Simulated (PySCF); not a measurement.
**C3H7BO2: density, localisation and related maps**

| atom | x (Å) | y (Å) | z (Å) |
| --- | --- | --- | --- |
| C | 2.2561 | 0.0416 | -0.1667 |
| C | 1.1210 | 0.6365 | 0.1496 |
| C | -0.0053 | -0.0171 | 0.8878 |
| B | -1.2715 | -0.2007 | -0.0774 |
| O | -1.9768 | 0.8995 | -0.4326 |
| O | -1.5677 | -1.4498 | -0.5056 |
| H | 2.4533 | -0.9815 | 0.1087 |
| H | 3.0356 | 0.5488 | -0.7099 |
| H | 0.9396 | 1.6617 | -0.1445 |
| H | -0.2813 | 0.6185 | 1.7309 |
| H | 0.3208 | -0.9821 | 1.2726 |
| H | -2.7186 | 0.7784 | -1.0269 |
| H | -2.3097 | -1.5530 | -1.1035 |

Geometry: GFN2-xTB.

Method: PBE0/def2-SVPD, SCF density, gas phase (PySCF 2.14.0).

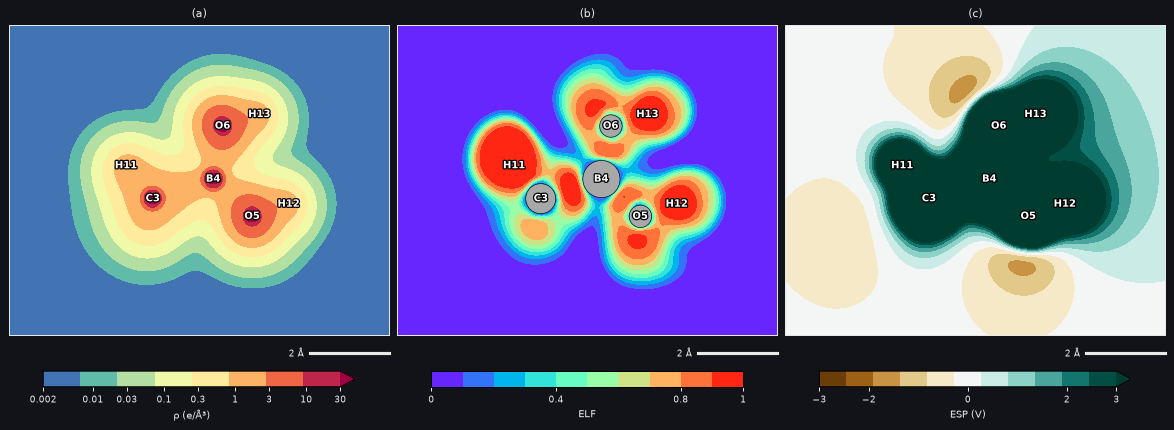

Figure 1. (a) total electron density; (b) ELF; (c) molecular electrostatic potential on the plane of atoms B4, O6 and H13. Grey discs cover the atomic cores in the ELF map.

### Interpret the plot.

- The section cuts through C, B, O and H sites.
- B–O (1.35 Å): ρ is about 2.1 e/Å³ halfway; the ELF peaks at about 0.90 between the atoms (a short, strongly polar bond).
- C–B (1.60 Å): ρ is about 1.3 e/Å³ halfway; the ELF peaks at about 1 between the atoms (localised, covalent bonding).
- O–H (0.96 Å): ρ at the midpoint is about 3.7 e/Å³; the ELF climbs to about 1 towards the hydrogen, as it does in any bond to H (an ordinary covalent bond to hydrogen).
- C–H (1.09 Å): ρ is about 1.9 e/Å³ halfway; the ELF climbs to about 1 towards the hydrogen (an ordinary covalent bond to hydrogen).
- The ELF also peaks beside O5 and O6, away from the bonds: lone-pair regions.
- In this plane, outside the dense part of the molecule, the potential is most negative (−1.6 V) near O6.

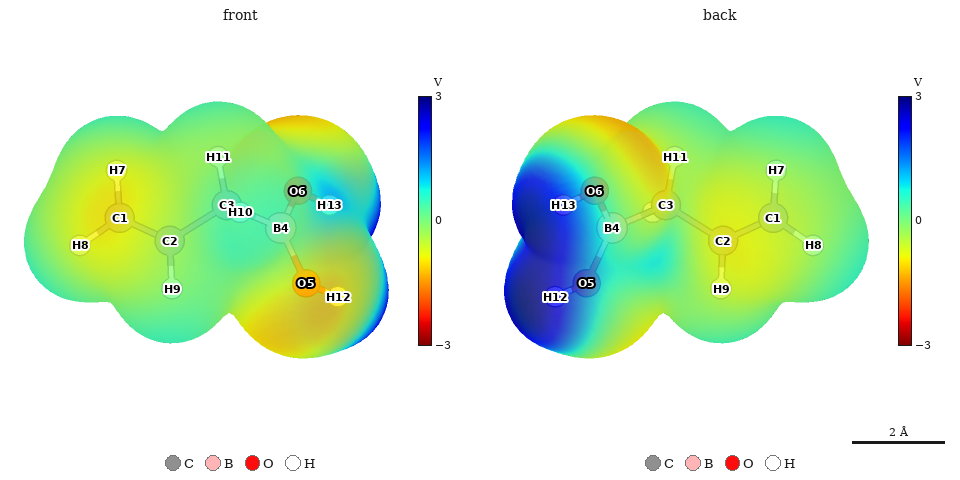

Figure 2. The electrostatic potential painted on the density surface at 0.002 e/bohr³, seen from the front and from behind; the colour scale runs from red (negative) to blue (positive).

### Where is the surface potential most negative and most positive?

The most negative region (about −1.3 V) lies over O6, the most positive (about +2.9 V) over H12 and H13. O6 is a likely acceptor of a hydrogen bond.

### How polar is the molecule by this calculation?

Its dipole moment is 2.77 D.

The TDDFT PBE0/def2-SVPD run behind this (13 atoms in its input) took 24 s of wall time on one thread of Arm Neoverse V2, with a peak memory of 0.74 GiB. The host was shared, so the time is rough.
